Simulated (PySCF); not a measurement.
**One shape, several levels: BH2Cl− (SMILES [BH2-]Cl)**

Wanted: a comparison of 5 runs (UM06-2X/STO-6G, UPBE0/STO-6G, USVWN5/STO-6G, UCCSDT/STO-6G, FCI/STO-6G) of BH2Cl−. Input form: a Python script.

The calculation is run with PySCF 2.14.0.

10 further runs of the same task are left out: 1 that didn't finish, 9 set aside as unsound or not needed.

### Step 1. The system as given

BH2Cl− has 4 atoms, charge -1, and is taken as a doublet. SMILES: `[BH2-]Cl`. The B1–H3 distance was set to 2.666 Å, away from the relaxed value. At this shape a bond of the SMILES string is far longer than usual.

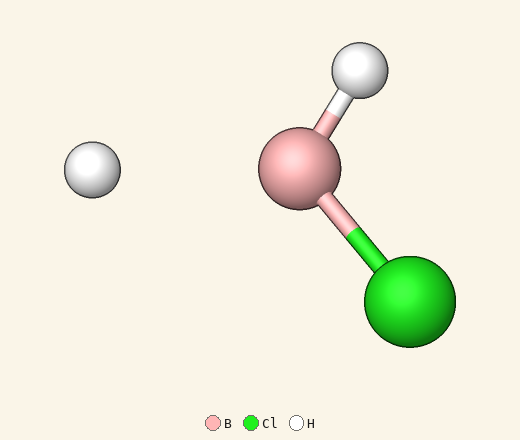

The structure, seen from a chosen angle (boron pink, chlorine green, hydrogen white).

### Step 2. The energy at UM06-2X/STO-6G (run 1)

File input.py:

```python
from pyscf import gto, dft

system = gto.Mole()
system.atom = '''
B    0.996721   0.475547  -1.059540
Cl   2.459621   0.732227   0.162480
H   -0.963970  -0.752550   0.264630
H    0.716001   1.554367  -1.534380
'''
system.basis = 'sto-6g'
system.charge = -1
system.spin = 1
system.max_memory = 1860
system.verbose = 3
system.build()

mf = dft.UKS(system, xc='m06-2x')
mf.grids.level = 5
mf.conv_tol = 1e-10
mf.kernel()
if not mf.converged:
    mf = mf.newton().run(mf.mo_coeff, mf.mo_occ)

etot = mf.e_tot
print('E = %.10f Eh' % etot)
```

Run with:

```
$ OMP_NUM_THREADS=1 python input.py
```

Output:

```text
WARN: HOMO -0.0825686155020984 >= LUMO -0.0825686155021002

converged SCF energy = -484.25175192992  <S^2> = 1.0996777  2S+1 = 2.3235126
E = -484.2517519299 Eh
```

Wall time 6.3 s (1 thread of Arm Neoverse V2, shared host); peak memory 0.2 GiB.

### Step 3. A single-point energy at UPBE0/STO-6G (run 2)

File run.py:

```python
from pyscf import gto, dft

mol = gto.M(
    atom='B 0.996721 0.475547 -1.059540; Cl 2.459621 0.732227 0.162480; H -0.963970 -0.752550 0.264630; H 0.716001 1.554367 -1.534380',
    verbose=4,
    max_memory=1860,
    charge=-1,
    basis='sto-6g',
    spin=1,
)

mf = dft.UKS(mol, xc='pbe0')
mf.conv_tol = 1e-10
mf.grids.level = 5
mf.kernel()
if not mf.converged:
    mf = mf.newton().run(mf.mo_coeff, mf.mo_occ)

e_tot = mf.e_tot
print('E(%s) = %.9f' % ('PBE0', e_tot))
```

Run with:

```
$ OMP_NUM_THREADS=1 python run.py
```

Output:

```text
PySCF version 2.14.0

[... 52 lines left out ...]
WARN: HOMO -0.0983239770523937 >= LUMO -0.0983239770523942
[... 70 lines left out ...]
converged SCF energy = -484.128024928587  <S^2> = 1.0817819  2S+1 = 2.3080571
E(PBE0) = -484.128024929
```

Run time: 4.8 s. Hardware: 1 thread of Arm Neoverse V2, shared host; peak memory 0.19 GiB.

Run 3 isn't shown in full; the table further down has it.

### Step 4. A single-point energy at UCCSDT/STO-6G (run 4)

File run.py:

```python
from pyscf import gto, scf, cc

mol = gto.M(
    atom='B 0.996721 0.475547 -1.059540; Cl 2.459621 0.732227 0.162480; H -0.963970 -0.752550 0.264630; H 0.716001 1.554367 -1.534380',
    max_memory=1860,
    verbose=3,
    spin=1,
    charge=-1,
    basis='sto-6g',
)

calc0 = scf.UHF(mol)
calc0.conv_tol = 1e-10
calc0.kernel()
if not calc0.converged:
    calc0 = calc0.newton().run(calc0.mo_coeff, calc0.mo_occ)

mycc = cc.CCSDT(calc0, frozen=6)
mycc.kernel()
etot = mycc.e_tot
print('Final energy', etot)
```

Run with:

```
$ OMP_NUM_THREADS=1 python run.py
```

Output:

```text
converged SCF energy = -483.456595359691  <S^2> = 1.3857127  2S+1 = 2.5578997
_make_eris_incore_UCCSDT

WARN: A large `blksize_v_aaa` is being used, which may cause large memory consumption
      for storing contraction intermediates. If memory is sufficient, consider using
      `pyscf.cc.uccsdt_highm.UCCSDT` instead.

WARN: A large `blksize_v_aab` is being used, which may cause large memory consumption
      for storing contraction intermediates. If memory is sufficient, consider using
      `pyscf.cc.uccsdt_highm.UCCSDT` instead.

UCCSDT converged
E(UCCSDT) = -483.5111585282056   E_corr = -0.05456316851503829
E_corr(same-spin) = -0.00273397882394818
E_corr(oppo-spin) = -0.0518291896910901
Final energy -483.51115852820556
```

Run time: 1.6 s. Hardware: 1 thread of Arm Neoverse V2, shared host; peak memory 0.1 GiB.

### Step 5. A single-point energy at FCI/STO-6G (run 5)

File run.py:

```python
from pyscf import gto, scf, mcscf

mol = gto.Mole()
mol.atom = '''
B      1.883530     0.898654    -2.002240
Cl     4.648010     1.383708     0.307043
H     -1.821639    -1.422113     0.500078
H      1.353046     2.937328    -2.899558
'''
mol.max_memory = 1860
mol.charge = -1
mol.spin = 1
mol.verbose = 3
mol.unit = 'bohr'
mol.basis = 'sto-6g'
mol.build()

calc0 = scf.ROHF(mol)
calc0.conv_tol = 1e-10
calc0.kernel()
if not calc0.converged:
    calc0 = calc0.newton().run(calc0.mo_coeff, calc0.mo_occ)

cas = mcscf.CASCI(calc0, calc0.mo_coeff.shape[-1] - 6, (mol.nelec[0] - 6, mol.nelec[1] - 6))  # full CI above the frozen core
cas.fix_spin_(ss=0.75)
cas.kernel()
energy = cas.e_tot
print('Final energy', energy)
```

Run with:

```
$ OMP_NUM_THREADS=1 python run.py
```

Output:

```text
converged SCF energy = -483.427237209184
CASCI E = -483.510678223953  E(CI) = -28.3821371440398  S^2 = 0.7500000
Final energy -483.51067822395316
```

Wall time 1.2 s (1 thread of Arm Neoverse V2, shared host); peak memory 0.12 GiB.

### Step 6. All runs side by side

| run | level | integration grid | frozen core orbitals | energy (Eh) | HOMO energy (eV) | LUMO energy (eV) | ⟨S²⟩ | wall time |
| --- | --- | --- | --- | --- | --- | --- | --- | --- |
| 1 | UM06-2X/STO-6G | 5 | – | -484.251752 | 3.94 | 9.87 | 1.100 | 6.3 s |
| 2 | UPBE0/STO-6G | 5 | – | -484.128025 | 4.83 | 8.94 | 1.082 | 4.8 s |
| 3 | USVWN5/STO-6G | 5 | – | -482.429701 | 6.06 | 7.97 | 0.805 | 3.6 s |
| 4 | UCCSDT/STO-6G | – | 6 | -483.511159 | 2.20 | 13.36 | 1.386 | 1.6 s |
| 5 | FCI/STO-6G | – | 6 | -483.510678 | – | – | – | 1.2 s |

### Step 7. What came out

| quantity | value |
| --- | --- |
| run 5: total energy | -483.51068 Eh |
| run 5: correlation energy (6 core orbitals frozen) | -83.4 mEh |

**Reading.** Against full CI in this basis: UCCSDT -0.5 mEh. Totals of different functionals can't be ranked against each other. In runs 1, 2, 3, 4, 5 the HOMO lies above zero, so the outermost electron may be held by the basis alone. In runs 1, 2, 3, 4, 5 the basis is minimal, so the values are rough. Spin contamination of the reference: run 4 ⟨S²⟩ = 1.39, run 1 ⟨S²⟩ = 1.10, run 2 ⟨S²⟩ = 1.08. Where it is this large, the reference is a mixture of spin states, and values that rest on it are in doubt. All runs together took 17 s, the longest 6.3 s.
